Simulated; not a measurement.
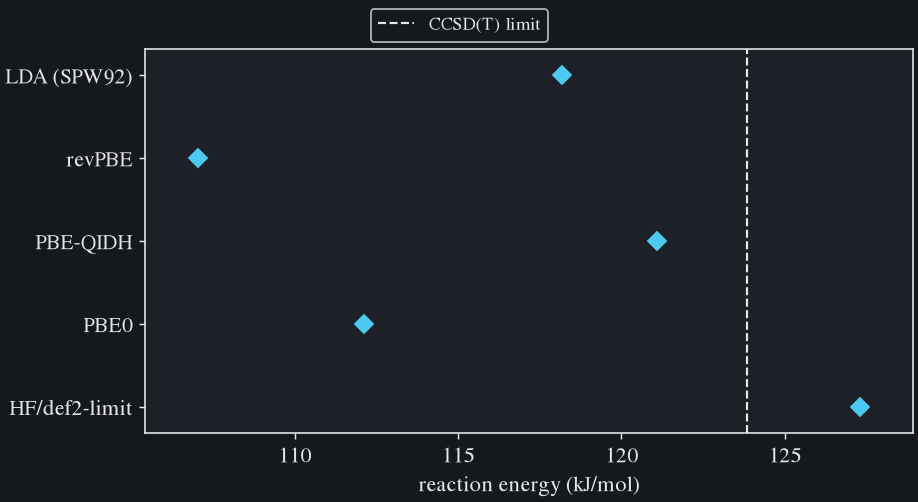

Electronic reaction energy of C₂H₁₀AlNSi ([CH3][AlH][NH]C[SiH3]) + BH₃S (BS) → CH₆AlBS ([CH3][AlH][BH]S) + CH₇NSi (NC[SiH3]) (SMILES in brackets) at several levels (functionals in def2-TZVPP unless a basis is named), isolated molecules at PBE0-D4 triple-zeta geometries, minima by their frequencies, no zero-point or thermal terms. The line is frozen-core CCSD(T) at the basis limit (MP2 extrapolated from triple and quadruple zeta, plus CCSD(T) less MP2 in a smaller set). PBE-QIDH holds a correlation term that converges slowly with the basis, so part of the distance to the limit is basis error. No dispersion term is added to PBE-QIDH.

Question: What do zero-point energy and temperature add?

Answer: Zero-point change 4.8 kJ/mol; at 298.15 K and 1 bar the CCSD(T) limit plus thermal terms gives an enthalpy of reaction of 129.4 and a free energy of 121.4 kJ/mol (harmonic PBE0-D4 modes, ideal gas).

Question: Give the values.

Answer:
```
        level  kJ/mol  less CCSD(T) limit
  LDA (SPW92)   118.2                −5.6
       revPBE   107.0               −16.8
     PBE-QIDH   121.1                −2.7
         PBE0   112.1               −11.7
HF/def2-limit   127.3                 3.5
CCSD(T) limit   123.8                 0.0
```

Note: one conformer of each flexible molecule.
